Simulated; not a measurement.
# W: one candidate structure, part 2 of 4

Where does W go from the start given, samarium (9R) type (R-3m, No. 166)?

DFT PBE, scalar-relativistic, plane waves, PAW. Earlier steps stand in the parts before.

## 3. Rough relaxation on the coarse mesh

The input, input.yaml:

```yaml
crystal:
  lattice:
    - [1.4913787366, 0.861047915, 7.2077398536]
    - [-1.4913787366, 0.861047915, 7.2077398536]
    - [0.0, -1.7220958301, 7.2077398536]
  atoms:
    - { symbol: W, position: [0.0, 0.0, 0.0] }
    - { symbol: W, position: [0.22222, 0.22222, 0.22222] }
    - { symbol: W, position: [0.77778, 0.77778, 0.77778] }
basis:
  ecutwfc: 420
kpoints:
  mp_grid: { grid: [6, 6, 6] }
hamiltonian:
  xc: pbe
scf:
  occupations: { method: gaussian, width: 0.1 }
  lower_state_search: "off"
output:
  forces: true
  stress: true
  eigenvalues: true
relax:
  adjacent_minimum: "off"
  f_tol: 0.04
  max_steps: 70
  cell: { stress_tol: 0.4 }
```

Output:

```text
Warning: RAYON_NUM_THREADS=1 ignored (pool sized by the plan → 1); use --threads N
basis.fft_grid_basis auto: the FFT boxes are laid along the combinations [[1, 0, -1], [0, 1, -1], [0, 0, 1]] of the cell's own vectors, 2.983, 2.983 and 7.411 Å long. The dense box has 20×20×50 points. Along the cell's own vectors, as sized, it would have 50×50×50, 6.25 times as many. Of the 12 symmetry operations that the crystal satisfies within crystal.symmetry.tolerance (time reversal apart; of a slab, those that keep its plane) the dense box along the cell's own vectors carries 12, and the one as laid loses 8 of those. basis.fft_grid_basis: typed keeps the cell's own vectors: state it where this run's energies or levels are differenced outside the engine with another run's, or held beside a run that keeps those vectors.
Engine: dft, aarch64-unknown-linux-gnu
Pseudopotentials: kind: paw
Pseudopotential: W, paw, valence charge 14, recommended cutoff 420 eV (normal), W.paw
Functional definition: PBE
  parameter kappa = 0.804
  parameter beta = 0.06672455060314922
  exchange = pbe_x(kappa = kappa, mu = beta*pi^2/3)
  correlation = pbe_c(beta = beta)
Crystal: 3 atoms, lattice volume = 55.535 Å³
Basis set: ecut = 420 eV, 1069 PW (Γ), FFT grids on a1−a3, a2−a3, a3, exchange–correlation on 40×40×100 points (8 copies of the dense FFT grid, shifted against one another)
Bands: 26, of which v1, the nominal top of the filled ones, is band 21 counted from 1 (20 counted from 0)
Symmetry: 12 space group operations
Space group: R-3m (ITA 166), of the structure as read, at distance tolerance 3.8e-5 Å
k-points: 32 of 216
Non-local potential: W, projectors of the file, l = 0: 3, l = 1: 2, l = 2: 2, l = 3: 1
PAW form: soft (Blöchl's): semilocal exchange-correlation on the pseudo side does not see the compensation charge
PAW one-centre angular grid: W, 590 points (default); XC on 64 Gauss nodes
Initial density: superposition of atomic densities (neutral atoms: chi_scale 0, normalization atom), corrected by the library's trained network
Initial wavefunctions: pseudopotential atomic-orbital guess
Functional: x = pbe(κ = 0.804, μ = 0.2195149727645171), c = pbe(β = 0.06672455060314922)
SCF iter   1: F=—  HF=-31152.228825 eV  |F-HF|=—  |Δ(HF+E_count)|=         —  Δρ=4.85e-3  dr2=1.03e-2  ethr=1.77e-3  ⟨swp⟩=4.9  Hψ=3253  notcnv=0
preconditioner: auto → Kerker (q_TF=auto, 2.604 Å⁻¹)  [metal: Δε(μ)=0.011 eV  Ē_g=4.243 eV  σ=0.100 eV  W_gap=0.06  n_scr=16 (ndim 8)  ℏωp=21.1 eV  f_vac=0.000  D(μ)=4.75/eV (n_scr^D=50)]
SCF iter   2: F=—  HF=-31152.227548 eV  |F-HF|=—  |Δ(HF+E_count)|=   1.28e-3  Δρ=2.85e-3  dr2=3.87e-3  ethr=2.45e-5  ⟨swp⟩=1.4  Hψ=1178  notcnv=0
SCF iter   3: F=—  HF=-31152.226685 eV  |F-HF|=—  |Δ(HF+E_count)|=   8.62e-4  Δρ=3.85e-4  dr2=7.44e-5  ethr=9.22e-6  ⟨swp⟩=2.0  Hψ=1086  notcnv=0
SCF iter   4: F=—  HF=-31152.226665 eV  |F-HF|=—  |Δ(HF+E_count)|=   1.98e-5  Δρ=8.06e-5  dr2=2.78e-6  ethr=1.77e-7  ⟨swp⟩=2.4  Hψ=1294  notcnv=0
SCF iter   5: F=—  HF=-31152.226665 eV  |F-HF|=—  |Δ(HF+E_count)|=   3.58e-7  Δρ=2.13e-5  dr2=1.68e-7  ethr=6.63e-9  ⟨swp⟩=2.5  Hψ=1237  notcnv=0
SCF iter   6: F=-31152.226665 eV  HF=-31152.226665 eV  |F-HF|=4.84e-10  |Δ(HF+E_count)|=   1.35e-8  Δρ=2.64e-6  dr2=2.05e-9  ethr=2.38e-10  ⟨swp⟩=5.2  Hψ=3004  notcnv=0
SCF 1 converged in 6 iterations: F = -31152.226665 eV  dr2 = 2.05e-9
relax step   1: F+E_penalty+E_count = -31152.22666491 eV  Δ(F+E_penalty+E_count) = +0.000e0 eV  max|allowed force component| = 1.185e-1 eV/Å  Δτ_max = 0.0000 Å  P = -25.653 GPa  Ω = 55.535 Å³  (6 SCF iters, dr2 threshold 1.00e-7 eV, accepted)
Crystal: 3 atoms, lattice volume = 48.525 Å³
Basis set: ecut = 420 eV, 947 PW (Γ), FFT grids on a1−a3, a2−a3, a3, exchange–correlation on 40×40×100 points (8 copies of the dense FFT grid, shifted against one another)
Initial density: handed on by an earlier stage of this run
Initial wavefunctions: those handed on with the density
iter 1 solved again at ethr=4.71e-5 eV; its pass at ethr=3.10e-3 eV (dr2=1.98e-2 eV) is discarded
SCF iter   1: F=—  HF=-31152.783209 eV  |F-HF|=—  |Δ(HF+E_count)|=         —  Δρ=5.61e-3  dr2=1.98e-2  ethr=4.71e-5  ⟨swp⟩=1.5  Hψ=5001  notcnv=0
preconditioner: auto → Kerker (q_TF=auto, 2.663 Å⁻¹)  [metal: Δε(μ)=0.013 eV  Ē_g=4.938 eV  σ=0.100 eV  W_gap=0.07  n_scr=16 (ndim 8)  ℏωp=22.6 eV  f_vac=0.000  D(μ)=5.20/eV (n_scr^D=56)]
SCF iter   2: F=—  HF=-31152.782556 eV  |F-HF|=—  |Δ(HF+E_count)|=   6.53e-4  Δρ=3.24e-3  dr2=6.32e-3  ethr=4.71e-5  ⟨swp⟩=1.0  Hψ=832  notcnv=0
SCF iter   3: F=—  HF=-31152.782225 eV  |F-HF|=—  |Δ(HF+E_count)|=   3.31e-4  Δρ=3.61e-4  dr2=5.06e-5  ethr=1.50e-5  ⟨swp⟩=1.3  Hψ=846  notcnv=0
SCF iter   4: F=—  HF=-31152.782221 eV  |F-HF|=—  |Δ(HF+E_count)|=   4.72e-6  Δρ=5.64e-5  dr2=1.17e-6  ethr=1.21e-7  ⟨swp⟩=2.0  Hψ=1141  notcnv=0
iter 5 did not close the SCF: its close was put off for the readings that it lacked (scf_convergence_deferred on its scf_iter line)
SCF iter   5: F=-31152.782220 eV  HF=-31152.782220 eV  |F-HF|=8.07e-9  |Δ(HF+E_count)|=   1.47e-7  Δρ=1.13e-5  dr2=4.77e-8  ethr=2.79e-9  ⟨swp⟩=2.5  Hψ=1248  notcnv=0
SCF iter   6: F=-31152.782220 eV  HF=-31152.782220 eV  |F-HF|=5.64e-10  |Δ(HF+E_count)|=   2.89e-9  Δρ=2.02e-6  dr2=1.78e-9  ethr=1.14e-10  ⟨swp⟩=3.1  Hψ=2836  notcnv=0
SCF 2 converged in 6 iterations: F = -31152.782220 eV  dr2 = 1.78e-9
relax step   2: F+E_penalty+E_count = -31152.78222039 eV  Δ(F+E_penalty+E_count) = -5.556e-1 eV  max|allowed force component| = 7.582e-2 eV/Å  Δτ_max = 0.0080 Å  P = +5.555 GPa  Ω = 48.525 Å³  energy of the carried Pulay correction = +2.493e-3 eV  (6 SCF iters, dr2 threshold 3.00e-7 eV, accepted)
Crystal: 3 atoms, lattice volume = 49.445 Å³
Basis set: ecut = 420 eV, 971 PW (Γ), FFT grids on a1−a3, a2−a3, a3, exchange–correlation on 40×40×100 points (8 copies of the dense FFT grid, shifted against one another)
iter 1 solved again at ethr=3.63e-5 eV; its pass at ethr=3.10e-3 eV (dr2=1.52e-2 eV) is discarded
SCF iter   1: F=—  HF=-31152.855033 eV  |F-HF|=—  |Δ(HF+E_count)|=         —  Δρ=6.53e-3  dr2=1.54e-2  ethr=3.63e-5  ⟨swp⟩=1.1  Hψ=4654  notcnv=0
preconditioner: auto → Kerker (q_TF=auto, 2.655 Å⁻¹)  [metal: Δε(μ)=0.013 eV  Ē_g=4.858 eV  σ=0.100 eV  W_gap=0.07  n_scr=18 (ndim 8)  ℏωp=22.4 eV  f_vac=0.000  D(μ)=4.40/eV (n_scr^D=50)]
SCF iter   2: F=—  HF=-31152.852207 eV  |F-HF|=—  |Δ(HF+E_count)|=   2.83e-3  Δρ=3.77e-3  dr2=5.16e-3  ethr=3.63e-5  ⟨swp⟩=1.0  Hψ=832  notcnv=0
SCF iter   3: F=—  HF=-31152.850736 eV  |F-HF|=—  |Δ(HF+E_count)|=   1.47e-3  Δρ=4.05e-4  dr2=9.64e-5  ethr=1.23e-5  ⟨swp⟩=2.3  Hψ=1071  notcnv=0
SCF iter   4: F=—  HF=-31152.850734 eV  |F-HF|=—  |Δ(HF+E_count)|=   2.13e-6  Δρ=4.77e-5  dr2=8.28e-7  ethr=2.29e-7  ⟨swp⟩=1.8  Hψ=995  notcnv=0
iter 5 did not close the SCF: its close was put off for the readings that it lacked (scf_convergence_deferred on its scf_iter line)
SCF iter   5: F=-31152.850734 eV  HF=-31152.850734 eV  |F-HF|=2.99e-8  |Δ(HF+E_count)|=   7.53e-8  Δρ=9.13e-6  dr2=5.16e-8  ethr=1.97e-9  ⟨swp⟩=2.5  Hψ=1363  notcnv=0
SCF iter   6: F=-31152.850734 eV  HF=-31152.850734 eV  |F-HF|=4.58e-10  |Δ(HF+E_count)|=   1.48e-9  Δρ=1.66e-6  dr2=1.19e-9  ethr=1.23e-10  ⟨swp⟩=2.7  Hψ=2683  notcnv=0
SCF 3 converged in 6 iterations: F = -31152.850734 eV  dr2 = 1.19e-9
relax step   3: F+E_penalty+E_count = -31152.85073430 eV  Δ(F+E_penalty+E_count) = -6.851e-2 eV  max|allowed force component| = 7.549e-2 eV/Å  Δτ_max = 0.0019 Å  P = +0.283 GPa  Ω = 49.445 Å³  energy of the carried Pulay correction = +2.147e-3 eV  (6 SCF iters, dr2 threshold 3.00e-7 eV, accepted)
Crystal: 3 atoms, lattice volume = 50.135 Å³
Basis set: ecut = 420 eV, 997 PW (Γ), FFT grids on a1−a3, a2−a3, a3, exchange–correlation on 40×40×100 points (8 copies of the dense FFT grid, shifted against one another)
iter 1 solved again at ethr=2.04e-4 eV; its pass at ethr=3.10e-3 eV (dr2=8.57e-2 eV) is discarded
SCF iter   1: F=—  HF=-31152.986676 eV  |F-HF|=—  |Δ(HF+E_count)|=         —  Δρ=1.42e-2  dr2=8.62e-2  ethr=2.04e-4  ⟨swp⟩=1.0  Hψ=5195  notcnv=0
preconditioner: auto → Kerker (q_TF=auto, 2.649 Å⁻¹)  [metal: Δε(μ)=0.024 eV  Ē_g=4.834 eV  σ=0.100 eV  W_gap=0.14  n_scr=12 (ndim 8)  ℏωp=22.2 eV  f_vac=0.000  D(μ)=3.42/eV (n_scr^D=44)]
SCF iter   2: F=—  HF=-31152.966232 eV  |F-HF|=—  |Δ(HF+E_count)|=   2.04e-2  Δρ=8.11e-3  dr2=2.96e-2  ethr=2.04e-4  ⟨swp⟩=1.0  Hψ=832  notcnv=0
SCF iter   3: F=—  HF=-31152.955746 eV  |F-HF|=—  |Δ(HF+E_count)|=   1.05e-2  Δρ=8.67e-4  dr2=2.20e-4  ethr=7.06e-5  ⟨swp⟩=2.1  Hψ=1087  notcnv=0
SCF iter   4: F=—  HF=-31152.955732 eV  |F-HF|=—  |Δ(HF+E_count)|=   1.38e-5  Δρ=1.28e-4  dr2=7.79e-6  ethr=5.25e-7  ⟨swp⟩=3.0  Hψ=1595  notcnv=0
SCF iter   5: F=—  HF=-31152.955732 eV  |F-HF|=—  |Δ(HF+E_count)|=   5.08e-7  Δρ=3.69e-5  dr2=2.00e-6  ethr=1.85e-8  ⟨swp⟩=2.1  Hψ=1026  notcnv=0
SCF iter   6: F=-31152.955732 eV  HF=-31152.955732 eV  |F-HF|=7.39e-9  |Δ(HF+E_count)|=   8.85e-8  Δρ=7.96e-6  dr2=2.53e-8  ethr=7.14e-10  ⟨swp⟩=4.8  Hψ=3210  notcnv=0
SCF 4 converged in 6 iterations: F = -31152.955732 eV  dr2 = 2.53e-8
relax step   4: F+E_penalty+E_count = -31152.95573231 eV  Δ(F+E_penalty+E_count) = -1.050e-1 eV  max|allowed force component| = 2.859e-2 eV/Å  Δτ_max = 0.0054 Å  P = -2.158 GPa  Ω = 50.135 Å³  energy of the carried Pulay correction = +1.891e-3 eV  (6 SCF iters, dr2 threshold 3.00e-7 eV, accepted)
Crystal: 3 atoms, lattice volume = 49.704 Å³
iter 1 solved again at ethr=7.39e-7 eV; its pass at ethr=3.10e-3 eV (dr2=3.10e-4 eV) is discarded
SCF iter   1: F=—  HF=-31152.959202 eV  |F-HF|=—  |Δ(HF+E_count)|=         —  Δρ=9.24e-4  dr2=4.36e-4  ethr=7.39e-7  ⟨swp⟩=3.1  Hψ=4714  notcnv=0
preconditioner: auto → Kerker (q_TF=auto, 2.653 Å⁻¹)  [metal: Δε(μ)=0.047 eV  Ē_g=4.863 eV  σ=0.100 eV  W_gap=0.25  n_scr=12 (ndim 8)  ℏωp=22.3 eV  f_vac=0.000  D(μ)=3.29/eV (n_scr^D=44)]
SCF iter   2: F=—  HF=-31152.959119 eV  |F-HF|=—  |Δ(HF+E_count)|=   8.39e-5  Δρ=5.26e-4  dr2=1.37e-4  ethr=7.39e-7  ⟨swp⟩=1.1  Hψ=834  notcnv=0
SCF iter   3: F=—  HF=-31152.959078 eV  |F-HF|=—  |Δ(HF+E_count)|=   4.03e-5  Δρ=7.56e-5  dr2=7.08e-6  ethr=3.27e-7  ⟨swp⟩=2.2  Hψ=1072  notcnv=0
SCF iter   4: F=—  HF=-31152.959077 eV  |F-HF|=—  |Δ(HF+E_count)|=   8.33e-7  Δρ=2.90e-5  dr2=3.16e-7  ethr=1.68e-8  ⟨swp⟩=1.8  Hψ=929  notcnv=0
SCF iter   5: F=-31152.959077 eV  HF=-31152.959077 eV  |F-HF|=6.82e-9  |Δ(HF+E_count)|=   5.37e-8  Δρ=3.51e-6  dr2=9.64e-9  ethr=7.14e-10  ⟨swp⟩=5.7  Hψ=2943  notcnv=0
the search or the solves at the SCF's close seem to have found levels that the self-consistency loop had missed (the run counts 1). By its estimate they hold under 1e-12 electrons; where the run keeps them, the occupations were computed again with them
SCF 5 converged in 5 iterations: F = -31152.959077 eV  dr2 = 9.64e-9
relax step   5: F+E_penalty+E_count = -31152.95907737 eV  Δ(F+E_penalty+E_count) = -3.345e-3 eV  max|allowed force component| = 4.287e-3 eV/Å  Δτ_max = 0.0014 Å  P = +0.039 GPa  Ω = 49.704 Å³  energy of the carried Pulay correction = +2.051e-3 eV  (5 SCF iters, dr2 threshold 3.00e-7 eV, accepted)
Crystal: 3 atoms, lattice volume = 49.721 Å³
iter 1 solved again at ethr=6.46e-8 eV; its pass at ethr=3.10e-3 eV (dr2=2.71e-5 eV) is discarded
SCF iter   1: F=—  HF=-31152.959336 eV  |F-HF|=—  |Δ(HF+E_count)|=         —  Δρ=3.41e-4  dr2=5.66e-5  ethr=6.46e-8  ⟨swp⟩=3.1  Hψ=4496  notcnv=0
eigensolver tolerance schedule calibrated: the retry pair's looser diagonalisation under-reported the residual by θ = 0.52 (0.11/decade); ethr = c·dr2/N_el runs at the constant in force after the calibration composes with the one it found (an armed cap, an earlier calibration), c = 8.1e-2
preconditioner: auto → Kerker (q_TF=auto, 2.653 Å⁻¹)  [metal: Δε(μ)=0.045 eV  Ē_g=4.864 eV  σ=0.100 eV  W_gap=0.24  n_scr=12 (ndim 8)  ℏωp=22.3 eV  f_vac=0.000  D(μ)=3.31/eV (n_scr^D=44)]
SCF iter   2: F=—  HF=-31152.959323 eV  |F-HF|=—  |Δ(HF+E_count)|=   1.33e-5  Δρ=1.95e-4  dr2=1.95e-5  ethr=6.46e-8  ⟨swp⟩=1.9  Hψ=1002  notcnv=0
SCF iter   3: F=-31152.959316 eV  HF=-31152.959316 eV  |F-HF|=1.10e-7  |Δ(HF+E_count)|=   7.04e-6  Δρ=2.20e-5  dr2=2.29e-7  ethr=5.77e-10  ⟨swp⟩=5.1  Hψ=3899  notcnv=0
SCF 6 converged in 3 iterations: F = -31152.959316 eV  dr2 = 2.29e-7
relax step   6: F+E_penalty+E_count = -31152.95931550 eV  Δ(F+E_penalty+E_count) = -2.381e-4 eV  max|allowed force component| = 1.536e-3 eV/Å  Δτ_max = 0.0002 Å  P = +0.007 GPa  Ω = 49.721 Å³  energy of the carried Pulay correction = +2.044e-3 eV  (3 SCF iters, dr2 threshold 3.00e-7 eV, accepted)
Basis set: ecut = 420 eV, 997 PW (Γ), FFT grids on a1−a3, a2−a3, a3, exchange–correlation on 40×40×108 points (8 copies of the dense FFT grid, shifted against one another)
Initial wavefunctions: pseudopotential atomic-orbital guess (no wavefunctions were taken with the density)
iter 1 solved again at ethr=2.30e-8 eV; its pass at ethr=3.10e-3 eV (dr2=9.64e-6 eV) is discarded
SCF iter   1: F=—  HF=-31152.957759 eV  |F-HF|=—  |Δ(HF+E_count)|=         —  Δρ=3.02e-4  dr2=5.75e-6  ethr=2.30e-8  ⟨swp⟩=4.0  Hψ=5729  notcnv=0
preconditioner: auto → Kerker (q_TF=auto, 2.653 Å⁻¹)  [metal: Δε(μ)=0.046 eV  Ē_g=4.864 eV  σ=0.100 eV  W_gap=0.25  n_scr=12 (ndim 8)  ℏωp=22.3 eV  f_vac=0.000  D(μ)=3.31/eV (n_scr^D=44)]
SCF iter   2: F=—  HF=-31152.957767 eV  |F-HF|=—  |Δ(HF+E_count)|=   7.44e-6  Δρ=1.60e-4  dr2=1.62e-6  ethr=1.37e-8  ⟨swp⟩=1.0  Hψ=832  notcnv=0
SCF iter   3: F=—  HF=-31152.957770 eV  |F-HF|=—  |Δ(HF+E_count)|=   3.35e-6  Δρ=6.79e-6  dr2=1.69e-8  ethr=3.85e-9  ⟨swp⟩=2.1  Hψ=1513  notcnv=0
SCF iter   4: F=—  HF=-31152.957770 eV  |F-HF|=—  |Δ(HF+E_count)|=  9.31e-10  Δρ=1.78e-6  dr2=2.21e-9  ethr=4.57e-12  ⟨swp⟩=5.6  Hψ=3044  notcnv=0
SCF iter   5: F=-31152.957770 eV  HF=-31152.957770 eV  |F-HF|=4.00e-11  |Δ(HF+E_count)|=  3.13e-10  Δρ=3.18e-7  dr2=7.38e-11  ethr=4.57e-12  ⟨swp⟩=4.0  Hψ=2581  notcnv=0
SCF 7 converged in 5 iterations: F = -31152.957770 eV  dr2 = 7.38e-11
relax step   7: F+E_penalty+E_count = -31152.95776993 eV  Δ(F+E_penalty+E_count) = +1.546e-3 eV  max|allowed force component| = 1.361e-3 eV/Å  Δτ_max = 0.0000 Å  P = -0.006 GPa  Ω = 49.721 Å³  stress off target by 3.49e-2 GPa  SCF on the basis re-selected at this cell (its energy is not comparable with the rows above)  (5 SCF iters)
basis re-selected at this cell: Δ(F+E_penalty+E_count) = +1.546e-3 eV, ΔP = -0.013 GPa vs the last step (what re-selecting the basis moved, of the pressure what is left beyond the Pulay correction that the steps carried, after the strain that the cell walked since its last selection, with what the two solves' SCF thresholds leave and, on support functions, any second-order correction that the steps lacked; it is no measure of the basis error at this ecutwfc). The dense FFT grid was sized anew with the basis: this SCF ran on 20×20×54 points, the steps before it on 20×20×50, so part of this shift can come from that change (see relax.cell in the input reference). This SCF's stress stands 3.49e-2 GPa from its target on what of the cell is left free (relax.cell.stress_tol is 4.00e-1 GPa) and its largest allowed force component is 1.36e-3 eV/Å (relax.f_tol is 4.00e-2 eV/Å): within both
SCF converged after 5 iterations
Free energy (F): -31152.957770 eV
Harris-Foulkes:  -31152.957770 eV  (|F-HF|=4.00e-11)
Internal energy: -31152.941209 eV  (E = F + TS)
E sigma→0 (E₀):  -31152.949489 eV
Entropy (-TS):   -0.016561 eV (-5.520 meV/atom)
Fermi energy:    21.145646 eV
--- Per-component energies (eV) ---
  E_band       = -286.730983
  E_kinetic    = 1346.725799
  E_local      = -1902.687688  (includes V_loc(G=0)·N_el)
  E_nonlocal   = 1.693320
  E_hartree    = 678.154090
  E_xc         = -799.238631
  E_vxc        = -714.288376  (∫ρ·V_xc dr)
  E_paw        = -25687.156962  (= ΣΔE_a)
  E_vpaw       = -374.481994  (= ΣTr[D̂ρ^β])
  E_aug_tail   = -0.000177  (compensation charges beyond the density's cutoff)
  E_ewald      = -4790.430961
  E_smearing   = -0.016561  (= −TS)
  E_closure    = 0.000000  (closes the sum)
  Σ components = -31152.957770   (vs F -31152.957770, Δ=0.00e0)
--- Forces (eV/Å), atoms counted from 1 ---
  atom   1  W      0.00000000     0.00000000    -0.00000000
  atom   2  W     -0.00000000     0.00000000    -0.00136078
  atom   3  W      0.00000000    -0.00000000     0.00136078
  max |Σ_I F_I| component: 2.47e-32 eV/Å
--- Stress (GPa, compression-positive) ---
        0.008629       0.000000       0.000000
        0.000000       0.008629       0.000000
        0.000000       0.000000      -0.034938
  P = ⅓ Tr σ = -0.0059 GPa (-0.059 kbar)
--- Band table (eV; the first three rows and the last of 32) ---
  k-point 0: bands = ["-52.5921", "-52.5484", "-52.5213", "-17.1167", "-17.1116", "-16.4375", "-16.2467", "-16.2467", "-16.2259", "-16.2259", "-16.1581", "-16.1581", "12.1264", "14.8387", "14.8641", "19.4211", "19.4298", "19.4872", "20.6507", "20.6507", "20.7777", "20.7777", "21.1632", "21.1632", "23.2987", "23.2987"]
  k-point 1: bands = ["-52.5640", "-52.5265", "-52.4985", "-17.0956", "-17.0297", "-16.5259", "-16.4927", "-16.4666", "-16.4279", "-16.3195", "-16.2958", "-16.2144", "13.2169", "15.7208", "16.0568", "18.5136", "18.7327", "19.5424", "19.8777", "20.3829", "20.7962", "21.5824", "21.8025", "22.0282", "22.1491", "22.7056"]
  k-point 2: bands = ["-52.5059", "-52.4828", "-52.4537", "-17.1778", "-17.1236", "-17.0413", "-16.8577", "-16.7334", "-16.5007", "-16.4581", "-16.4335", "-16.3281", "15.3079", "16.1708", "16.7663", "17.5621", "17.7003", "19.5141", "19.9726", "20.5152", "21.1576", "21.3643", "23.4672", "23.5700", "23.9541", "24.7567"]
  k-point 31: bands = ["-52.5823", "-52.5658", "-52.5137", "-17.3273", "-16.6766", "-16.6627", "-16.2601", "-16.2601", "-16.2019", "-16.2019", "-16.1688", "-16.1688", "13.0986", "13.1086", "15.2981", "19.1077", "19.1448", "20.6120", "20.6120", "20.8521", "20.9125", "20.9125", "21.0314", "21.0314", "23.7311", "23.7311"]
--- Relaxed structure (6 steps of the walk, 6 accepted, 1 SCFs on fresh bases) ---
  F+E_penalty+E_count = -31152.95776993 eV   max|allowed force component| = 1.361e-3 eV/Å   (the final SCF, on the basis selected at the relaxed cell)
  cell:  # Å, volume = 49.7212 Å³
    - [1.3907177813522662, 0.8029312854133699, 7.42118143464486]
    - [-1.3907177813522662, 0.8029312854133699, 7.42118143464486]
    - [-1.01047503480855e-17, -1.6058625708782197, 7.42118143463929]
  atoms:
    - { symbol: W, position: [2.6741677252973458e-20, 2.6741677252974442e-20, 2.6741677252121216e-20] }
    - { symbol: W, position: [0.2223088092665795, 0.2223088092665795, 0.22230880926657942] }
    - { symbol: W, position: [0.7776911907334209, 0.7776911907334209, 0.7776911907334206] }
```

It took 18 s on 1 thread of an Arm CPU, shared host; peak memory 0.31 GiB.

Relaxation path:

| step | E - E(step 1) (eV/cell) | largest force component (eV/Å) | pressure (GPa) | volume (Å³) |
| --- | --- | --- | --- | --- |
| 1 | 0.0000 | 0.1185 | -25.65 | 55.53 |
| 2 | -0.5556 | 0.0758 | 5.55 | 48.53 |
| 3 | -0.6241 | 0.0755 | 0.28 | 49.45 |
| 4 | -0.7291 | 0.0286 | -2.16 | 50.14 |
| 5 | -0.7324 | 0.0043 | 0.04 | 49.70 |
| 6 | -0.7327 | 0.0015 | 0.01 | 49.72 |
| 7 | -0.7311 | 0.0014 | -0.01 | 49.72 |

Step 1 is the start. Step 7 repeats the geometry before it on a plane-wave basis chosen anew for that cell, so its energy need not be comparable with the rows above.

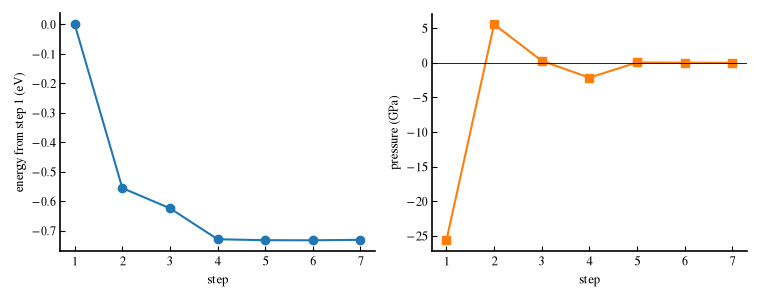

Energy and pressure along the relaxation.

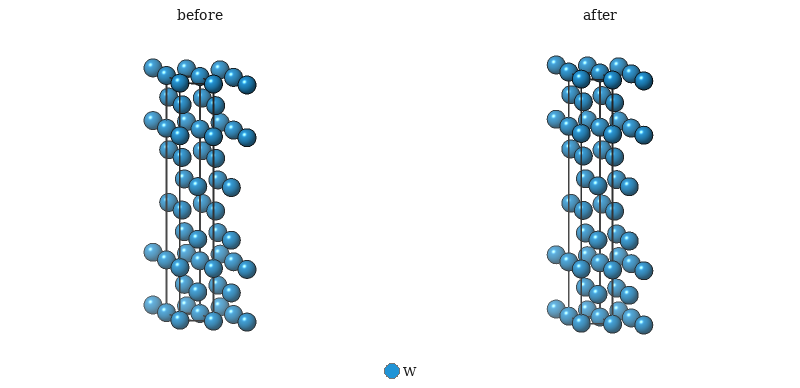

The structure before (left) and after (right) the relaxation, drawn at the same scale.

Lengths and angles in the start's conventional setting:

|  | before | after | change |
| --- | --- | --- | --- |
| a (Å) | 2.983 | 2.781 | -6.7 % |
| b (Å) | 2.983 | 2.781 | -6.7 % |
| c (Å) | 21.623 | 22.264 | +3.0 % |
| volume (Å³/atom) | 18.51 | 16.57 | -10.5 % |
| shortest distance (Å) | 2.956 | 2.781 | -5.9 % |
| space group (0.01 Å) | R-3m | R-3m | same |

The run keeps the 12 symmetry operations of the start, so it could not have lowered the symmetry.

(Continued in part 3 of 4.)
